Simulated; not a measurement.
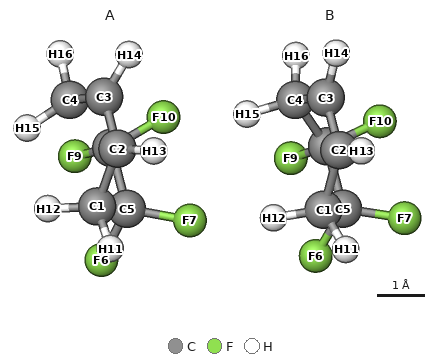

Two geometries of C$_{6}$H$_{6}$F$_{4}$ (started from a transition state, displaced along its imaginary mode), drawn at one scale. One is the start of a relaxation, the other its converged end. Style: ball-and-stick. Shown from a free direction.

Level of theory: RKS PBE0-D4/def2-TZVP. (force threshold 0.005 eV/Å; at most 200 steps)

### Which geometry has the lower energy?

Structure B is the relaxed one. The largest moves after the best rigid fit, 0.40 Å, are those of H atoms. Largest moves by element: H 0.40 Å, C 0.19 Å, F 0.16 Å. Among the contacts that change: C–C 1.773 → 1.516 Å, C–F 1.389 → 1.352 Å, C–C 1.537 → 1.574 Å, C–C 1.468 → 1.497 Å. Bond angles that change, for instance: C–C–H 115.8° → 110.6°, C–C–F 112.9° → 109.2°, H–C–H 110.2° → 107.3°. Among other motions, torsion angles change about C–C by about 25°, C–C by about 25°. After 9 geometry steps the energy has fallen by 1.637 eV. Largest force component: 2.7 eV/Å at the start, 0.0025 eV/Å at the end.

The PBE0-D4/def2-TZVP run behind this (16 atoms in its input) needed 15 s on one NVIDIA H100 GPU, with 3 threads (processor not recorded). The GPU was shared, and the program was a development build.
